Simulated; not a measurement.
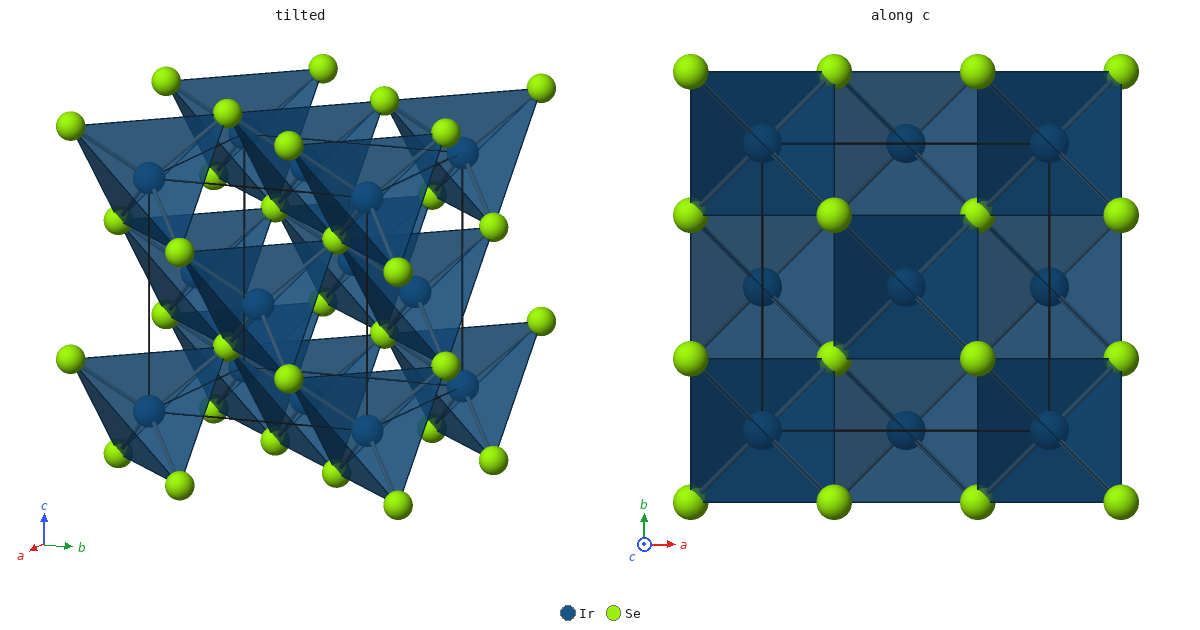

An orthographic polyhedral view of the structure, slightly off an axis and along the c axis. Atoms at the boundary of the conventional unit cell (the box) are drawn once for each face, edge or corner they touch. Some neighbours outside the box are added.

IrSe, zinc blende (sphalerite type), space group F-43m (No. 216), a = 5.564 Å, b = 5.564 Å, c = 5.564 Å, α = 90.00°, β = 90.00°, γ = 90.00°. Its origin is a structure type filled with these elements by a generator (whether the compound takes this form wasn't checked). Earlier steps of the study, as a rule a relaxation of our own, may have changed the cell and positions, so they can lie some per cent off the listed ones. It went into a calculation with the program.

This one geometry was computed with an electronic-structure code (DFT, plane waves, PAW) at five levels of theory: PBEsol, PBE with spin-orbit coupling, r2SCAN, PBE and LDA.

Which level gives the highest pressure at this volume, and what does that say about its equilibrium volume?

Answer. Highest: PBE with spin-orbit coupling (0.6 GPa), which points to the largest equilibrium volume. Lowest, with the smallest volume: LDA (-7.5 GPa). Levels within 0.5 GPa of each other can't be told apart.

How does the band gap change with the level of theory?

Answer. All levels give a metal.

Collect the results in a table.

Answer.
| level | cutoff (eV) | k-mesh of the run's cell | gap (eV) | pressure (GPa) |
| --- | --- | --- | --- | --- |
| PBEsol | 420 | 10×10×10 | metal | -5.0 |
| PBE with spin-orbit coupling | 420 | 10×10×10 | metal | 0.6 |
| r2SCAN | 500 | 10×10×10 | metal | -3.4 |
| PBE | 420 | 10×10×10 | metal | 0.0 |
| LDA | 420 | 10×10×10 | metal | -7.5 |

Gaps are taken on the k-mesh, the band path or extra points of each run.

Wall-clock times with 2 atoms in the input: LDA single point, 2.3 s; PBEsol single point, 2.5 s; r2SCAN single point, 5.3 s; PBE single point with spin-orbit coupling, 15 s; PBE single point, 17 s. They ran on 2 threads of Arm Neoverse V2. Launch command: `dft run input.yaml --threads 2 --pin off --max-ram 2662MiB --backend cpu --events-out ev --progress --plain --runs-dir out`. The times give a sense of scale, and aren't a controlled comparison. The hosts were shared, and the program was a development build.
